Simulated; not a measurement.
## Geometry relaxation of ScTl2P3 (part 1 of 3)

The run: geometry relaxation of ScTl2P3 (6 atoms in the cell). Method and program: DFT, PBEsol, plane waves, PAW, no spin polarisation.

The structure was built on a prototype by a generator; it need not be a known phase. Figures and captions count atoms from 1; the log counts them from 0 in places.

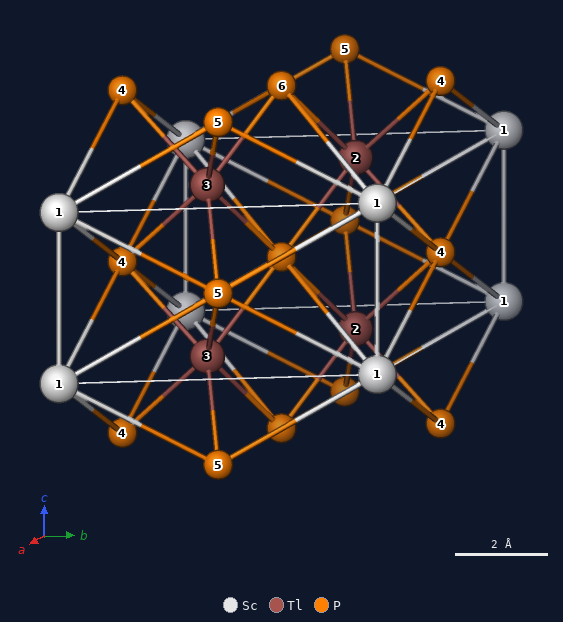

The starting structure (ball-and-stick view of the cell of the calculation, seen slightly off an axis; bonded neighbours outside the cell are drawn too; atoms are numbered from 1 in the order of the input). An atom can appear more than once, as a periodic image.

**Input file**
```yaml
crystal:
  lattice:
    - [7.03319448, 0.0, 0.0]
    - [-3.51659724, 6.09092509, 0.0]
    - [0.0, 0.0, 3.8812243]
  atoms:
    - { symbol: Sc, position: [0.0, 0.0, 0.0] }
    - { symbol: Tl, position: [0.33333333, 0.66666667, 0.0] }
    - { symbol: Tl, position: [0.66666667, 0.33333333, 0.0] }
    - { symbol: P, position: [0.5, 0.0, 0.5] }
    - { symbol: P, position: [0.0, 0.5, 0.5] }
    - { symbol: P, position: [0.5, 0.5, 0.5] }
kpoints:
  mp_grid: { grid: [6, 6, 6] }
hamiltonian:
  xc: pbesol
scf:
  occupations: { method: fermi_dirac, width: 0.03 }
relax:
  f_tol: 0.01
  cell: {}
  max_steps: 120
output:
  write_density: true
  write_potential: true
  elf: true
  volumetric_format: npy
```

Machine: 2 threads of Arm Neoverse V1, 24 GiB of memory available, shared host.

Launch command:
```bash
dft run input.yaml --threads 2 --pin off --max-ram 2211MiB --backend cpu --events-out ev --progress --plain --runs-dir out
```

**Output**
```
Engine: dft, aarch64-unknown-linux-gnu
Pseudopotentials: kind: paw
Pseudopotential: Sc, paw, valence charge 11, recommended cutoff 420 eV (normal), Sc.paw
Pseudopotential: Tl, paw, valence charge 13, recommended cutoff 420 eV (normal), Tl.paw
Pseudopotential: P, paw, valence charge 5, recommended cutoff 420 eV (normal), P.paw
Functional definition: PBEsol
  exchange = pbesol_x
  correlation = pbesol_c
Crystal: 6 atoms, lattice volume = 166.266 Å³
Basis set: ecut = 420 eV, 3307 PW (Γ), exchange–correlation on 96×96×54 points (8 copies of the dense FFT grid, shifted against one another)
Bands: 32, of which v1, the nominal top of the filled ones, is band 26 counted from 1 (25 counted from 0)
Symmetry: 24 space group operations
Space group: P6/mmm (ITA 191), of the structure as read, at distance tolerance 5.5e-5 Å
k-points: 28 of 216
Non-local potential: Sc, projectors of the file, l = 0: 3, l = 1: 2, l = 2: 3, l = 3: 1
Non-local potential: Tl, projectors of the file, l = 0: 2, l = 1: 2, l = 2: 2, l = 3: 1
Non-local potential: P, projectors of the file, l = 0: 2, l = 1: 2, l = 2: 2
PAW form: soft (Blöchl's): semilocal exchange-correlation on the pseudo side does not see the compensation charge
PAW frozen core: Sc, regenerated for the run's functional, and the local potential with it (the file was generated under x = pbe(κ = 0.804, μ = 0.2195149727645171), c = pbe(β = 0.06672455060314922))
PAW frozen core: Tl, regenerated for the run's functional, and the local potential with it (the file was generated under x = pbe(κ = 0.804, μ = 0.2195149727645171), c = pbe(β = 0.06672455060314922))
PAW frozen core: P, regenerated for the run's functional, and the local potential with it (the file was generated under x = pbe(κ = 0.804, μ = 0.2195149727645171), c = pbe(β = 0.06672455060314922))
PAW one-centre angular grid: Sc, 590 points (default); XC on 64 Gauss nodes
PAW one-centre angular grid: Tl, 590 points (default); XC on 64 Gauss nodes
PAW one-centre angular grid: P, 110 points (default); XC on 64 Gauss nodes
Initial density: superposition of atomic densities (neutral atoms: chi_scale 0, normalization atom), corrected by the library's trained network
Initial wavefunctions: pseudopotential atomic-orbital guess
Functional: x = pbesol(κ = 0.804, μ = 0.12345679012345678), c = pbesol(β = 0.046)
SCF iter   1: F=—  HF=-26917.907094 eV  |F-HF|=—  |Δ(HF+E_count)|=         —  Δρ=4.75e-3  dr2=5.52e-2  ethr=1.77e-3  ⟨swp⟩=7.4  Hψ=4250  notcnv=0
preconditioner: auto → Kerker (q_TF=auto, 2.248 Å⁻¹)  [metal: Δε(μ)=0.037 eV  Ē_g=8.214 eV  σ=0.030 eV  W_gap=0.29  n_scr=32 (ndim 8)  ℏωp=19.1 eV  f_vac=0.000  D(μ)=4.25/eV (n_scr^D=32)]
SCF iter   2: F=—  HF=-26917.896543 eV  |F-HF|=—  |Δ(HF+E_count)|=   1.06e-2  Δρ=2.47e-3  dr2=1.51e-2  ethr=1.06e-4  ⟨swp⟩=2.0  Hψ=1441  notcnv=0
SCF iter   3: F=—  HF=-26917.893235 eV  |F-HF|=—  |Δ(HF+E_count)|=   3.31e-3  Δρ=5.51e-4  dr2=9.53e-4  ethr=2.90e-5  ⟨swp⟩=2.1  Hψ=1332  notcnv=0
SCF iter   4: F=—  HF=-26917.893171 eV  |F-HF|=—  |Δ(HF+E_count)|=   6.46e-5  Δρ=1.72e-4  dr2=1.21e-4  ethr=1.83e-6  ⟨swp⟩=2.0  Hψ=1229  notcnv=0
SCF iter   5: F=—  HF=-26917.893173 eV  |F-HF|=—  |Δ(HF+E_count)|=   2.25e-6  Δρ=4.95e-5  dr2=1.32e-5  ethr=2.32e-7  ⟨swp⟩=1.7  Hψ=933  notcnv=0
SCF iter   6: F=—  HF=-26917.893164 eV  |F-HF|=—  |Δ(HF+E_count)|=   9.11e-6  Δρ=1.65e-5  dr2=7.34e-7  ethr=2.55e-8  ⟨swp⟩=2.1  Hψ=1151  notcnv=0
SCF iter   7: F=-26917.893164 eV  HF=-26917.893164 eV  |F-HF|=3.21e-8  |Δ(HF+E_count)|=  9.50e-10  Δρ=4.30e-6  dr2=5.38e-8  ethr=1.92e-10  ⟨swp⟩=9.8  Hψ=5958  notcnv=0
SCF 1 converged in 7 iterations: F = -26917.893164 eV  dr2 = 5.38e-8
  greatest PAW one-centre occupation: 0.998 electrons in one spin orbital (limit 2), on the Sc atom at site 0 (counted from 0), in its partial waves of l = 0
relax step   1: F+E_penalty+E_count = -26917.89316376 eV  Δ(F+E_penalty+E_count) = +0.000e0 eV  max|allowed force component| = 4.626e-18 eV/Å  Δτ_max = 0.0000 Å  P = -6.295 GPa  Ω = 166.266 Å³  (7 SCF iters, dr2 threshold 1.00e-7 eV, accepted)
Crystal: 6 atoms, lattice volume = 144.117 Å³
Basis set: ecut = 420 eV, 2833 PW (Γ), exchange–correlation on 96×96×54 points (8 copies of the dense FFT grid, shifted against one another)
Initial density: handed on by an earlier stage of this run
Initial wavefunctions: those handed on with the density
iter 1 solved again at ethr=2.84e-4 eV; its pass at ethr=3.10e-3 eV (dr2=1.48e-1 eV) is discarded
SCF iter   1: F=—  HF=-26918.429433 eV  |F-HF|=—  |Δ(HF+E_count)|=         —  Δρ=5.53e-3  dr2=1.48e-1  ethr=2.84e-4  ⟨swp⟩=1.6  Hψ=5423  notcnv=0
preconditioner: auto → Kerker (q_TF=auto, 2.302 Å⁻¹)  [metal: Δε(μ)=0.038 eV  Ē_g=8.538 eV  σ=0.030 eV  W_gap=0.31  n_scr=32 (ndim 8)  ℏωp=20.5 eV  f_vac=0.000  D(μ)=4.73/eV (n_scr^D=32)]
SCF iter   2: F=—  HF=-26918.412201 eV  |F-HF|=—  |Δ(HF+E_count)|=   1.72e-2  Δρ=2.96e-3  dr2=4.26e-2  ethr=2.84e-4  ⟨swp⟩=1.8  Hψ=968  notcnv=0
SCF iter   3: F=—  HF=-26918.405223 eV  |F-HF|=—  |Δ(HF+E_count)|=   6.98e-3  Δρ=5.18e-4  dr2=1.02e-3  ethr=8.20e-5  ⟨swp⟩=2.7  Hψ=1440  notcnv=0
SCF iter   4: F=—  HF=-26918.405065 eV  |F-HF|=—  |Δ(HF+E_count)|=   1.57e-4  Δρ=1.34e-4  dr2=5.28e-5  ethr=1.96e-6  ⟨swp⟩=2.1  Hψ=1237  notcnv=0
SCF iter   5: F=—  HF=-26918.405070 eV  |F-HF|=—  |Δ(HF+E_count)|=   4.89e-6  Δρ=3.99e-5  dr2=3.32e-6  ethr=1.01e-7  ⟨swp⟩=2.4  Hψ=1402  notcnv=0
SCF iter   6: F=-26918.405070 eV  HF=-26918.405070 eV  |F-HF|=8.95e-8  |Δ(HF+E_count)|=   1.53e-7  Δρ=1.08e-5  dr2=2.34e-7  ethr=1.15e-9  ⟨swp⟩=10.5  Hψ=6133  notcnv=0
SCF 2 converged in 6 iterations: F = -26918.405070 eV  dr2 = 2.34e-7
[... from here on the iterations of each SCF are left out, up to the last one ...]
relax step   2: F+E_penalty+E_count = -26918.40507033 eV  Δ(F+E_penalty+E_count) = -5.119e-1 eV  max|allowed force component| = 9.252e-18 eV/Å  Δτ_max = 0.0000 Å  P = -0.107 GPa  Ω = 144.117 Å³  energy of the carried Pulay correction = +4.308e-3 eV  (6 SCF iters, dr2 threshold 6.00e-7 eV, accepted)
Crystal: 6 atoms, lattice volume = 141.370 Å³
Basis set: ecut = 420 eV, 2749 PW (Γ), exchange–correlation on 96×96×54 points (8 copies of the dense FFT grid, shifted against one another)
preconditioner: auto → Kerker (q_TF=auto, 2.309 Å⁻¹)  [metal: Δε(μ)=0.012 eV  Ē_g=8.777 eV  σ=0.030 eV  W_gap=0.10  n_scr=32 (ndim 8)  ℏωp=20.7 eV  f_vac=0.000  D(μ)=5.90/eV (n_scr^D=44)]
SCF 3 converged in 6 iterations: F = -26918.450892 eV  dr2 = 2.20e-7
relax step   3: F+E_penalty+E_count = -26918.45089170 eV  Δ(F+E_penalty+E_count) = -4.582e-2 eV  max|allowed force component| = 2.776e-17 eV/Å  Δτ_max = 0.0000 Å  P = +0.257 GPa  Ω = 141.370 Å³  energy of the carried Pulay correction = +4.865e-3 eV  (6 SCF iters, dr2 threshold 6.00e-7 eV, accepted)
Crystal: 6 atoms, lattice volume = 141.870 Å³
preconditioner: auto → Kerker (q_TF=auto, 2.308 Å⁻¹)  [metal: Δε(μ)=0.017 eV  Ē_g=8.819 eV  σ=0.030 eV  W_gap=0.14  n_scr=32 (ndim 8)  ℏωp=20.7 eV  f_vac=0.000  D(μ)=5.41/eV (n_scr^D=44)]
SCF 4 converged in 6 iterations: F = -26918.452612 eV  dr2 = 6.21e-9
relax step   4: F+E_penalty+E_count = -26918.45261186 eV  Δ(F+E_penalty+E_count) = -1.720e-3 eV  max|allowed force component| = 2.776e-17 eV/Å  Δτ_max = 0.0000 Å  P = -0.015 GPa  Ω = 141.870 Å³  energy of the carried Pulay correction = +4.756e-3 eV  (6 SCF iters, dr2 threshold 6.00e-7 eV, accepted)
Crystal: 6 atoms, lattice volume = 142.015 Å³
Basis set: ecut = 420 eV, 2797 PW (Γ), exchange–correlation on 96×96×54 points (8 copies of the dense FFT grid, shifted against one another)
preconditioner: auto → Kerker (q_TF=auto, 2.308 Å⁻¹)  [metal: Δε(μ)=0.016 eV  Ē_g=8.826 eV  σ=0.030 eV  W_gap=0.13  n_scr=32 (ndim 8)  ℏωp=20.7 eV  f_vac=0.000  D(μ)=8.13/eV (n_scr^D=70)]
SCF 5 converged in 6 iterations: F = -26918.463086 eV  dr2 = 4.43e-8
relax step   5: F+E_penalty+E_count = -26918.46308593 eV  Δ(F+E_penalty+E_count) = -1.047e-2 eV  max|allowed force component| = 5.397e-17 eV/Å  Δτ_max = 0.0000 Å  P = -0.284 GPa  Ω = 142.015 Å³  energy of the carried Pulay correction = +4.714e-3 eV  (6 SCF iters, dr2 threshold 1.28e-7 eV, accepted)
Crystal: 6 atoms, lattice volume = 141.154 Å³
preconditioner: auto → Kerker (q_TF=auto, 2.310 Å⁻¹)  [metal: Δε(μ)=0.011 eV  Ē_g=8.822 eV  σ=0.030 eV  W_gap=0.09  n_scr=32 (ndim 8)  ℏωp=20.7 eV  f_vac=0.000  D(μ)=3.28/eV (n_scr^D=26)]
SCF 6 converged in 7 iterations: F = -26918.648407 eV  dr2 = 3.74e-8
relax step   6: F+E_penalty+E_count = -26918.64840697 eV  Δ(F+E_penalty+E_count) = -1.853e-1 eV  max|allowed force component| = 5.551e-17 eV/Å  Δτ_max = 0.0000 Å  P = -0.684 GPa  Ω = 141.154 Å³  energy of the carried Pulay correction = +4.863e-3 eV  (7 SCF iters, dr2 threshold 6.00e-7 eV, accepted)
Crystal: 6 atoms, lattice volume = 137.296 Å³
Basis set: ecut = 420 eV, 2697 PW (Γ), exchange–correlation on 96×96×54 points (8 copies of the dense FFT grid, shifted against one another)
preconditioner: auto → Kerker (q_TF=auto, 2.321 Å⁻¹)  [metal: Δε(μ)=0.025 eV  Ē_g=8.840 eV  σ=0.030 eV  W_gap=0.20  n_scr=26 (ndim 8)  ℏωp=21.0 eV  f_vac=0.000  D(μ)=5.02/eV (n_scr^D=44)]
SCF 7 converged in 6 iterations: F = -26918.929327 eV  dr2 = 4.81e-7
relax step   7: F+E_penalty+E_count = -26918.92932651 eV  Δ(F+E_penalty+E_count) = -2.809e-1 eV  max|allowed force component| = 1.480e-16 eV/Å  Δτ_max = 0.0000 Å  P = -0.398 GPa  Ω = 137.296 Å³  energy of the carried Pulay correction = +5.657e-3 eV  (6 SCF iters, dr2 threshold 6.00e-7 eV, accepted)
Crystal: 6 atoms, lattice volume = 132.706 Å³
Basis set: ecut = 420 eV, 2595 PW (Γ), exchange–correlation on 96×96×54 points (8 copies of the dense FFT grid, shifted against one another)
preconditioner: auto → Kerker (q_TF=auto, 2.334 Å⁻¹)  [metal: Δε(μ)=0.014 eV  Ē_g=8.958 eV  σ=0.030 eV  W_gap=0.12  n_scr=26 (ndim 8)  ℏωp=21.4 eV  f_vac=0.000  D(μ)=5.91/eV (n_scr^D=46)]
SCF 8 converged in 7 iterations: F = -26919.208175 eV  dr2 = 1.08e-7
relax step   8: F+E_penalty+E_count = -26919.20817480 eV  Δ(F+E_penalty+E_count) = -2.788e-1 eV  max|allowed force component| = 2.961e-16 eV/Å  Δτ_max = 0.0000 Å  P = +0.571 GPa  Ω = 132.706 Å³  energy of the carried Pulay correction = +6.637e-3 eV  (7 SCF iters, dr2 threshold 6.00e-7 eV, accepted)
Crystal: 6 atoms, lattice volume = 128.555 Å³
Basis set: ecut = 420 eV, 2547 PW (Γ), exchange–correlation on 96×96×54 points (8 copies of the dense FFT grid, shifted against one another)
preconditioner: auto → Kerker (q_TF=auto, 2.346 Å⁻¹)  [metal: Δε(μ)=0.032 eV  Ē_g=9.082 eV  σ=0.030 eV  W_gap=0.26  n_scr=26 (ndim 8)  ℏωp=21.7 eV  f_vac=0.000  D(μ)=7.66/eV (n_scr^D=70)]
SCF 9 converged in 7 iterations: F = -26919.532313 eV  dr2 = 7.97e-8
relax step   9: F+E_penalty+E_count = -26919.53231332 eV  Δ(F+E_penalty+E_count) = -3.241e-1 eV  max|allowed force component| = 4.811e-16 eV/Å  Δτ_max = 0.0000 Å  P = +1.586 GPa  Ω = 128.555 Å³  energy of the carried Pulay correction = +7.546e-3 eV  (7 SCF iters, dr2 threshold 6.00e-7 eV, accepted)
Crystal: 6 atoms, lattice volume = 123.986 Å³
Basis set: ecut = 420 eV, 2423 PW (Γ), exchange–correlation on 96×96×54 points (8 copies of the dense FFT grid, shifted against one another)
preconditioner: auto → Resta (q_TF=auto, 2.360 Å⁻¹)  ε∞=6.8  [insulator: Δε(μ)=0.074 eV  Ē_g=9.209 eV  σ=0.030 eV  W_gap=0.55  n_scr=26 (ndim 8)  ℏωp=22.1 eV  f_vac=0.000  D(μ)=4.38/eV (n_scr^D=26)  ε∞_Penn≈6.8]
SCF 10 converged in 6 iterations: F = -26919.972579 eV  dr2 = 2.30e-7
  Residual-converged pass: ⟨swp⟩=1.0  Hψ=1009  notcnv=0  max |occ|·‖R‖ = 7.1e-9 eV (tolerance 1.0e-8 eV)  dr2=2.30e-7  dr2_onsite=3.22e-8  max |Δocc| = 2.4e-10
relax step  10: F+E_penalty+E_count = -26919.97257903 eV  Δ(F+E_penalty+E_count) = -4.403e-1 eV  max|allowed force component| = 1.480e-16 eV/Å  Δτ_max = 0.0000 Å  P = +2.574 GPa  Ω = 123.986 Å³  energy of the carried Pulay correction = +8.581e-3 eV  (6 SCF iters, dr2 threshold 6.00e-7 eV, accepted)
Crystal: 6 atoms, lattice volume = 124.236 Å³
Basis set: ecut = 420 eV, 2387 PW (Γ), exchange–correlation on 96×96×54 points (8 copies of the dense FFT grid, shifted against one another)
preconditioner: auto → Kerker (q_TF=auto, 2.360 Å⁻¹)  [metal: Δε(μ)=0.042 eV  Ē_g=9.220 eV  σ=0.030 eV  W_gap=0.32  n_scr=20 (ndim 8)  ℏωp=22.1 eV  f_vac=0.000  D(μ)=6.08/eV (n_scr^D=58)]
SCF 11 converged in 6 iterations: F = -26920.099968 eV  dr2 = 1.54e-7
relax step  11: F+E_penalty+E_count = -26920.09996821 eV  Δ(F+E_penalty+E_count) = -1.274e-1 eV  max|allowed force component| = 7.401e-17 eV/Å  Δτ_max = 0.0000 Å  P = +1.232 GPa  Ω = 124.236 Å³  energy of the carried Pulay correction = +8.489e-3 eV  (6 SCF iters, dr2 threshold 6.00e-7 eV, accepted)
Crystal: 6 atoms, lattice volume = 127.510 Å³
Basis set: ecut = 420 eV, 2483 PW (Γ), exchange–correlation on 96×96×54 points (8 copies of the dense FFT grid, shifted against one another)
preconditioner: auto → Kerker (q_TF=auto, 2.349 Å⁻¹)  [metal: Δε(μ)=0.030 eV  Ē_g=9.160 eV  σ=0.030 eV  W_gap=0.24  n_scr=26 (ndim 8)  ℏωp=21.8 eV  f_vac=0.000  D(μ)=5.83/eV (n_scr^D=58)]
SCF 12 converged in 6 iterations: F = -26920.102091 eV  dr2 = 1.36e-7
relax step  12: F+E_penalty+E_count = -26920.10209106 eV  Δ(F+E_penalty+E_count) = -2.123e-3 eV  max|allowed force component| = 5.551e-17 eV/Å  Δτ_max = 0.0000 Å  P = -0.861 GPa  Ω = 127.510 Å³  energy of the carried Pulay correction = +7.717e-3 eV  (6 SCF iters, dr2 threshold 6.00e-7 eV, accepted)
Crystal: 6 atoms, lattice volume = 126.049 Å³
Basis set: ecut = 420 eV, 2459 PW (Γ), exchange–correlation on 96×96×54 points (8 copies of the dense FFT grid, shifted against one another)
preconditioner: auto → Kerker (q_TF=auto, 2.354 Å⁻¹)  [metal: Δε(μ)=0.011 eV  Ē_g=9.142 eV  σ=0.030 eV  W_gap=0.09  n_scr=26 (ndim 8)  ℏωp=21.9 eV  f_vac=0.000  D(μ)=6.00/eV (n_scr^D=58)]
SCF 13 converged in 6 iterations: F = -26920.106571 eV  dr2 = 2.37e-8
relax step  13: F+E_penalty+E_count = -26920.10657053 eV  Δ(F+E_penalty+E_count) = -4.479e-3 eV  max|allowed force component| = 3.392e-17 eV/Å  Δτ_max = 0.0000 Å  P = +0.031 GPa  Ω = 126.049 Å³  energy of the carried Pulay correction = +8.059e-3 eV  (6 SCF iters, dr2 threshold 6.00e-7 eV, accepted)
```
